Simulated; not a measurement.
# SnO2 (2H monolayer): the G0W0 gap against the k mesh

Aim: the G0W0 gap of SnO2 (2H monolayer) on a series of meshes, at fixed bands and cutoff.

Program: an electronic-structure code. Level of theory: G0W0 on PBEsol, plane waves, PAW; PAW set soft_1. Results are calculated unless marked as measured.

**1. Starting point**

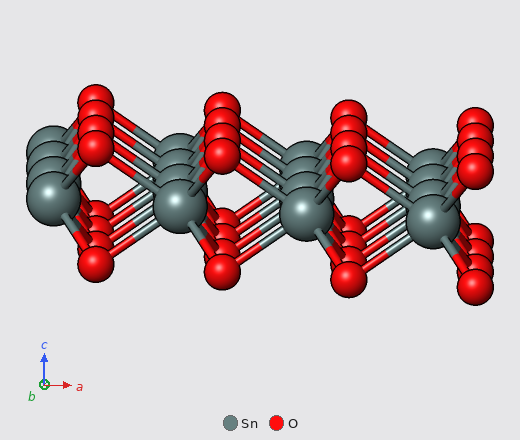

Start, viewed nearly edge on; tin teal, oxygen red. 4×4×1 cells are drawn.

The cell holds 3 atoms: 1 Sn and 2 O. Its edges and angles: a = 3.063 Å, b = 3.063 Å, c = 28.100 Å, α = 90.0°, β = 90.0°, γ = 120.0°. Vacuum lies along c.

Coordinates:

```cif
data_structure
_symmetry_space_group_name_H-M 'P 1'
_symmetry_Int_Tables_number 1
_cell_length_a 3.0634
_cell_length_b 3.0634
_cell_length_c 28.1000
_cell_angle_alpha 90.000
_cell_angle_beta 90.000
_cell_angle_gamma 120.000
_cell_volume 228.37
loop_
_atom_site_label
_atom_site_type_symbol
_atom_site_fract_x
_atom_site_fract_y
_atom_site_fract_z
_atom_site_occupancy
Sn1 Sn 0.33333 0.66667 0.50000 1
O2 O 0.66667 0.33333 0.54345 1
O3 O 0.66667 0.33333 0.45655 1
```

The structure was relaxed with PBEsol. The runs that relaxed it are not among those shown. The Coulomb interaction is cut off across the vacuum.

**2. The 3×3×1 mesh**

G0W0 replaces the xc potential by the self-energy, built once from these orbitals. Only a window of levels is corrected, while the sums run over the empty bands that the input names. This step takes PAW set soft_1 files.

input.yaml reads:

```yaml
crystal:
  lattice:
    - [3.0633657874, 0.0, 0.0]
    - [-1.5316828937, 2.652952593, 0.0]
    - [0.0, 0.0, 28.1]
  atoms:
    - { symbol: Sn, position: [0.3333333333, 0.6666666667, 0.5] }
    - { symbol: O, position: [0.6666666667, 0.3333333333, 0.5434533073] }
    - { symbol: O, position: [0.6666666667, 0.3333333333, 0.4565466927] }
  periodic: [true, true, false]
kpoints:
  mp_grid: { grid: [3, 3, 1] }
hamiltonian:
  xc: pbesol
  pseudopotentials: { kind: paw, paw: { folder: soft_1 }, xc_functional: pbe }
scf:
  occupations: { method: fixed }
gw:
  n_empty_bands: 205
  ecut_chi: 54.0
  qp_bands: [v2, c2]
  qp_kpoints: band_edges
  screening: { model: contour_deformation }
```

The run is started by

```bash
> dft run input.yaml --threads 8 --pin off --max-ram 17510MiB --backend cpu --events-out ev --progress --plain --runs-dir out
```

Numbers of over 12 decimals in the logs are rounded to 6 here.

Output:

```text
Engine: dft, aarch64-unknown-linux-gnu
Pseudopotentials: kind: paw
Pseudopotential: Sn, paw, valence charge 14, recommended cutoff 420 eV (normal), soft_1/Sn.paw
Pseudopotential: O, paw, valence charge 6, recommended cutoff 420 eV (normal), soft_1/O.paw
Functional definition: PBEsol
  exchange = pbesol_x
  correlation = pbesol_c
Crystal: 3 atoms, lattice volume = 228.368 Å³
Basis set: ecut = 420 eV, 4437 PW (Γ)
Bands: 17, of which v1, the nominal top of the filled ones, is band 13 counted from 1 (12 counted from 0)
Symmetry: 12 space group operations
Space group: P-6m2 (ITA 187), of the structure as read, at distance tolerance 6.1e-5 Å
k-points: 3 of 9 (time reversal used)
Non-local potential: Sn, projectors of the file, l = 0: 2, l = 1: 2, l = 2: 2, l = 3: 1
Non-local potential: O, projectors of the file, l = 0: 2, l = 1: 2, l = 2: 1
PAW form: soft (Blöchl's): semilocal exchange-correlation on the pseudo side does not see the compensation charge
PAW frozen core: Sn, regenerated for the run's functional, and the local potential with it (the file was generated under x = pbe(κ = 0.804, μ = 0.219515), c = pbe(β = 0.066725))
PAW frozen core: O, regenerated for the run's functional, and the local potential with it (the file was generated under x = pbe(κ = 0.804, μ = 0.219515), c = pbe(β = 0.066725))
PAW one-centre angular grid: Sn, 590 points (default); XC on 64 Gauss nodes
PAW one-centre angular grid: O, 110 points (default); XC on 64 Gauss nodes
Initial density: superposition of atomic densities (neutral atoms: chi_scale 0, normalization atom)
Initial wavefunctions: pseudopotential atomic-orbital guess
Functional: x = pbesol(κ = 0.804, μ = 0.123457), c = pbesol(β = 0.046)
SCF iter   1: F=—  HF=-7072.118539 eV  |F-HF|=—  |Δ(HF+E_count)|=         —  Δρ=5.98e-2  dr2=9.93e0  ethr=3.10e-3  ⟨swp⟩=7.0  Hψ=288  notcnv=0  defer=6
preconditioner: auto → none  [insulator: Δε(μ)=2.406 eV  Ē_g=18.720 eV  n_scr=16 (ndim 8)  ℏωp=12.5 eV  f_vac=0.795  ε∞_Penn≈1.4]
SCF iter   2: F=—  HF=-7070.574981 eV  |F-HF|=—  |Δ(HF+E_count)|=    1.54e0  Δρ=4.86e-2  dr2=4.24e0  ethr=3.10e-3  ⟨swp⟩=5.7  Hψ=205  notcnv=0  defer=6
SCF iter   3: F=—  HF=-7069.449431 eV  |F-HF|=—  |Δ(HF+E_count)|=    1.13e0  Δρ=1.01e-2  dr2=1.07e-1  ethr=3.10e-3  ⟨swp⟩=5.3  Hψ=168  notcnv=0  defer=6
SCF iter   4: F=—  HF=-7069.434023 eV  |F-HF|=—  |Δ(HF+E_count)|=   1.54e-2  Δρ=1.68e-3  dr2=1.00e-2  ethr=4.10e-4  ⟨swp⟩=3.7  Hψ=139  notcnv=0  defer=6
SCF iter   5: F=—  HF=-7069.430302 eV  |F-HF|=—  |Δ(HF+E_count)|=   3.72e-3  Δρ=6.10e-4  dr2=5.97e-4  ethr=3.85e-5  ⟨swp⟩=4.0  Hψ=119  notcnv=0  defer=6
SCF iter   6: F=—  HF=-7069.430169 eV  |F-HF|=—  |Δ(HF+E_count)|=   1.33e-4  Δρ=2.34e-4  dr2=7.40e-5  ethr=2.30e-6  ⟨swp⟩=3.3  Hψ=130  notcnv=0  defer=6
SCF iter   7: F=—  HF=-7069.430147 eV  |F-HF|=—  |Δ(HF+E_count)|=   2.22e-5  Δρ=6.11e-5  dr2=4.87e-6  ethr=2.84e-7  ⟨swp⟩=2.7  Hψ=117  notcnv=0  defer=6
SCF iter   8: F=—  HF=-7069.430145 eV  |F-HF|=—  |Δ(HF+E_count)|=   1.93e-6  Δρ=1.01e-5  dr2=1.69e-7  ethr=1.87e-8  ⟨swp⟩=4.0  Hψ=111  notcnv=0  defer=6
SCF iter   9: F=-7069.430145 eV  HF=-7069.430145 eV  |F-HF|=1.86e-10  |Δ(HF+E_count)|=   5.05e-8  Δρ=8.51e-7  dr2=6.98e-10  ethr=3.85e-10  ⟨swp⟩=15.3  Hψ=324  notcnv=0
SCF 1 converged in 9 iterations: F = -7069.430145 eV  dr2 = 6.98e-10
[...]
NSCF: frozen V_eff on 3 k-points
G₀W₀ screening: q 1/3
[... further progress lines ...]
NSCF: frozen V_eff on 1 k-points
SCF converged after 9 iterations
Free energy (F): -7069.430145 eV
Harris-Foulkes:  -7069.430145 eV  (|F-HF|=1.86e-10)
Internal energy: -7069.430145 eV  (E = F + TS)
E sigma→0 (E₀):  -7069.430145 eV
Fermi energy:    -8.435702 eV
--- Per-component energies (eV) ---
  E_band       = -525.976421
  E_kinetic    = 505.006251
  E_local      = -46097.806116  (includes V_loc(G=0)·N_el)
  E_nonlocal   = 252.268895
  E_hartree    = 22744.190540
  E_xc         = -265.119916
  E_vxc        = -260.785229  (∫ρ·V_xc dr)
  E_paw        = -4611.933910  (= ΣΔE_a)
  E_vpaw       = -413.043390  (= ΣTr[D̂ρ^β])
  E_aug_tail   = 0.001720  (compensation charges beyond the density's cutoff)
  E_ewald      = 20403.606976
  E_core_change = 0.355415  (= ΣΔE_core)
  E_smearing   = -0.000000  (= −TS)
  E_closure    = -0.000000  (closes the sum)
  Σ components = -7069.430145   (vs F -7069.430145, Δ=0.00e0)
--- Band table (eV) ---
  k-point 0: bands = [... 9 lower, -9.7960, -9.2334, -9.2334, -9.1652, -7.7766, -2.6483, -0.2595, -0.0571]
  k-point 1: bands = [... 9 lower, -11.6211, -10.8547, -9.3639, -8.6751, -5.1927, -2.7182, 0.4617, 1.8877]
  k-point 2: bands = [... 9 lower, -11.8250, -11.5387, -10.4159, -8.4357, -3.6051, -3.5124, 1.5122, 2.1452]
--- G₀W₀: contour deformation, 7 samples at zero and on the imaginary axis and 1 off it, 9 q-points, 205 empty bands' worth ---
  eigenvalues of the whole cell's RPA ε∞ on this k-mesh (on a slab, of 1 + 4πα/V) = 1.1194, 2.8531, 2.8531; static W/v taken at q = 0 is 0.543267
  gw.qp_kpoints: band_edges: 3 of 3 stored k-points solved, in 1 pass; an edge of the gap read off the rows below is read off those points alone
  `?` marks the rows in doubt; gw_qp.tsv's column doubts and the gw_qp event give each row's grounds
    ik  band        ε_KS         Σx   Σc(E_QP)       V_xc       Z   E_QP_lin       E_QP  E_QP is
     0    12     -9.2334   -25.9291     4.7686   -20.9174  0.6575    -9.4801    -9.4765  root
     0    13     -9.1652   -24.7530     5.0071   -19.4152  0.6486    -9.5034    -9.4958  root
     0    14     -7.7766   -13.7382    -2.5124   -17.0809  0.6860    -6.9077    -6.9463  root
     0    15     -2.6483    -8.1681    -4.2592   -13.2184  0.7359    -1.8050    -1.8573  root
     1    12     -9.3639   -25.9935     4.7499   -20.9776  0.6568    -9.6344    -9.6300  root
     1    13     -8.6751   -25.7147     5.0460   -20.3288  0.6527    -9.0219    -9.0149  root
     1    14     -5.1927   -14.2690    -3.4242   -18.7766  0.6955    -4.0183    -4.1094  root
     1    15     -2.7182   -10.8371    -4.5218   -16.4441  0.7004    -1.5448    -1.6329  root
     2    12    -10.4159   -24.8305     4.7291   -19.7113  0.6865   -10.7699   -10.8059  root
     2    13     -8.4357   -26.2416     5.0778   -20.8278  0.6536    -8.7781    -8.7716  root
     2    14     -3.6051   -12.1389    -3.9267   -17.0953  0.6996    -2.4927    -2.5755  root
     2    15     -3.5124   -15.4495    -4.0173   -20.8247  0.6938    -1.9802    -2.1545  root ?
```

Run time: 6.3 s. Hardware: 8 threads of Arm Neoverse V2, shared host; peak memory 1.1 GiB; 38 s of CPU time.

Numbers from this step:

```
bands summed                                 : 218
plane waves in the screening matrix          : 195
q-points in the mesh                         : 9
G0W0 gap on the mesh                         : 1.825 eV
k of the valence top                         : 0.3333, 0.3333, 0
k of the conduction bottom                   : 0, 0, 0
starting gap on the mesh                     : 0.6591 eV
Z at the valence top                         : 0.6536
Z at the conduction bottom                   : 0.6860
least direct G0W0 gap on the computed points : 2.530 eV
```

The gap on the mesh goes from 0.66 eV to 1.83 eV, a correction of +1.17 eV. Between the two edge states, bare exchange in place of the xc potential would open the gap by 8.76 eV, and correlation takes back 7.59 eV.

**3. The 6×6×1 mesh**

A second mesh at equal bands and cutoff isolates the sampling error.

input.yaml: that of step 2 with these lines changed.

```diff
@@ -11,3 +11,3 @@
 kpoints:
-  mp_grid: { grid: [3, 3, 1] }
+  mp_grid: { grid: [6, 6, 1] }
 hamiltonian:
```

Output:

```text
[...]
Crystal: 3 atoms, lattice volume = 228.368 Å³
Basis set: ecut = 420 eV, 4437 PW (Γ)
Bands: 17, of which v1, the nominal top of the filled ones, is band 13 counted from 1 (12 counted from 0)
[... 1 set-up line as in the run before ...]
[...]
k-points: 7 of 36 (time reversal used)
[...]
SCF iter   1: F=—  HF=-7072.194421 eV  |F-HF|=—  |Δ(HF+E_count)|=         —  Δρ=5.88e-2  dr2=9.62e0  ethr=3.10e-3  ⟨swp⟩=7.1  Hψ=693  notcnv=0  defer=14
[...]
SCF iter   8: F=-7069.608111 eV  HF=-7069.608111 eV  |F-HF|=3.19e-8  |Δ(HF+E_count)|=   1.02e-6  Δρ=5.33e-6  dr2=4.83e-8  ethr=3.85e-10  ⟨swp⟩=14.4  Hψ=969  notcnv=0
SCF 1 converged in 8 iterations: F = -7069.608111 eV  dr2 = 4.83e-8
[...]
NSCF: frozen V_eff on 7 k-points
G₀W₀ screening: q 1/7
[... further progress lines ...]
SCF converged after 8 iterations
Free energy (F): -7069.608111 eV
[...]
3    14     -4.5713   -12.6168    -3.5724   -17.6711  0.7721    -2.9484    -3.0895  root ?
     3    15     -4.0220   -12.8840    -3.4933   -17.8374  0.7506    -2.4232    -2.5620  root ?
[...]
4    14     -5.3721   -15.1746    -2.7917   -19.4353  0.7419    -3.7629    -3.9032  root ?
     4    15     -1.7231   -10.9249    -4.4774   -16.8970  0.7512    -0.0472    -0.2284  root ?
     5    12     -9.9352   -25.3638     4.3779   -20.3737  0.7019   -10.5686   -10.5474  root
     5    13     -8.5820   -26.2827     4.8874   -20.7140  0.6991    -9.2850    -9.2633  root
     5    14     -4.3429   -14.3835    -3.3764   -19.3111  0.7473    -2.6151    -2.7917  root ?
     5    15     -3.2950   -12.4026    -3.8662   -17.7766  0.7556    -1.6224    -1.7871  root ?
     6    12    -10.5020   -24.8897     4.4583   -19.7317  0.7134   -11.2367   -11.2018  root
     6    13     -8.5082   -26.4270     4.8896   -20.8618  0.6996    -9.2041    -9.1838  root
     6    14     -3.6550   -12.0262    -3.6279   -17.0836  0.7532    -2.0969    -2.2255  root ?
     6    15     -3.5769   -15.3185    -3.7830   -20.8137  0.7432    -1.6002    -1.8647  root ?
[key lines of the parts left out:]
Fermi energy:    -8.508191 eV
```

Wall time 20 s (8 threads); peak memory 2.2 GiB.

Numbers from this step:

```yaml
bands_summed: 218
plane_waves_in_the_screening_matrix: 195
q_points_in_the_mesh: 36
g0w0_gap_on_the_mesh: 2.521 eV
k_of_the_valence_top: 0.3333, 0.3333, 0
k_of_the_conduction_bottom: 0, 0, 0
starting_gap_on_the_mesh: 0.6913 eV
z_at_the_valence_top: 0.6996
z_at_the_conduction_bottom: 0.7515
least_direct_g0w0_gap_on_the_computed_points: 3.162 eV
```

Against the run with 3×3×1 mesh, 205 empty bands, screening to 54 eV, PAW set soft_1 files, the gap moves by +0.70 eV, while the start moved by +0.03 eV.

**4. The 9×9×1 mesh**

input.yaml: that of step 3 with these lines changed.

```diff
@@ -11,3 +11,3 @@
 kpoints:
-  mp_grid: { grid: [6, 6, 1] }
+  mp_grid: { grid: [9, 9, 1] }
 hamiltonian:
```

Output:

```text
[...]
Crystal: 3 atoms, lattice volume = 228.368 Å³
Basis set: ecut = 420 eV, 4437 PW (Γ)
Bands: 17, of which v1, the nominal top of the filled ones, is band 13 counted from 1 (12 counted from 0)
[... 1 set-up line as in the run before ...]
[...]
k-points: 12 of 81 (time reversal used)
[...]
10    15     -3.3628   -13.0443    -3.7437   -18.4150  0.7627    -1.5736    -1.7358  root ?
    11    12    -10.5058   -24.8953     4.4344   -19.7322  0.7065   -11.2645   -11.2346  root
    11    13     -8.5111   -26.4395     4.8676   -20.8632  0.7075    -9.2374    -9.2197  root
    11    14     -3.6576   -12.0209    -3.5538   -17.0832  0.7644    -2.0371    -2.1492  root ?
    11    15     -3.5801   -15.3125    -3.7004   -20.8133  0.7514    -1.5477    -1.7797  root ?
[key lines of the parts left out:]
SCF converged after 9 iterations
Free energy (F): -7069.611132 eV
Fermi energy:    -8.511074 eV
```

Elapsed: 67 s, on 8 threads; peak memory 2.3 GiB; 8.2 min of CPU time.

Numbers from this step:

```yaml
bands_summed: 218
plane_waves_in_the_screening_matrix: 195
g0w0_gap_on_the_mesh: 2.605 eV
k_of_the_valence_top: 0.3333, 0.3333, 0
k_of_the_conduction_bottom: 0, 0, 0
starting_gap_on_the_mesh: 0.6922 eV
least_direct_g0w0_gap_on_the_computed_points: 3.246 eV
```

Against the run with 6×6×1 mesh, 205 empty bands, screening to 54 eV, PAW set soft_1 files, the gap moves by +0.08 eV.

**5. The meshes together**

Times are wall times on 8 threads of Arm Neoverse V2, shared host, good to a factor of about two.

```csv
mesh,points,irreducible,start (eV),G0W0 (eV),shift (eV),mean of 1 + 4πα/V (set by the cell height),time
3×3×1,9,3,0.659,1.825,+1.166,2.28,6.3 s
6×6×1,36,7,0.691,2.521,+1.830,1.66,20 s
9×9×1,81,12,0.692,2.605,+1.912,1.60,67 s
```

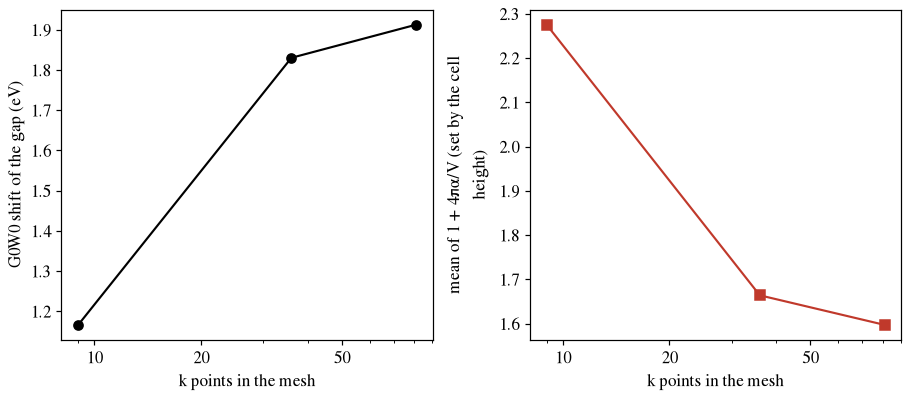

Shift and screening against the mesh.

**6. Results**

```
3×3×1    : 1.825 eV (shift +1.166)
6×6×1    : 2.521 eV (shift +1.830)
9×9×1    : 2.605 eV (shift +1.912)
settings : PBEsol start, 205 empty bands, 54 eV
```

**Reading.** The shift is +1.17 eV on 3×3×1 and +1.91 eV on 9×9×1; the last step moves it by +0.082 eV. The mean of 1 + 4πα/V (set by the cell height) ranges from 1.60 to 2.28 and ends at 1.60; the coarsest mesh overstates it. From 9 to 81 points the time grows 11-fold. Bands and cutoff are modest here, so the values stand off the basis limit. The mesh in the plane is coarse for a sheet; gap and any exciton binding can still move on denser ones. The many-body steps are scalar-relativistic: spin-orbit coupling is not in them.

[Paths, hosts, dates, memory and timing lines, banners, echoed tables and standing remarks are left out of the program output.]

[Logs are printed without paths, hosts, clocks, repeated set-up lines and the standing remarks that a program may print on its own settings, such as how far it seeks lower states.]

[Runs of the session that timed out or met a known fault of the program may be left out.]

[Cells called generated may have been cut or substituted from an entry of the Crystallography Open Database or the Materials Project.]

[Hosts, paths, dates, database ids (printed as entryN), source tags and the programs' standing remarks are cut or masked in the printed files.]
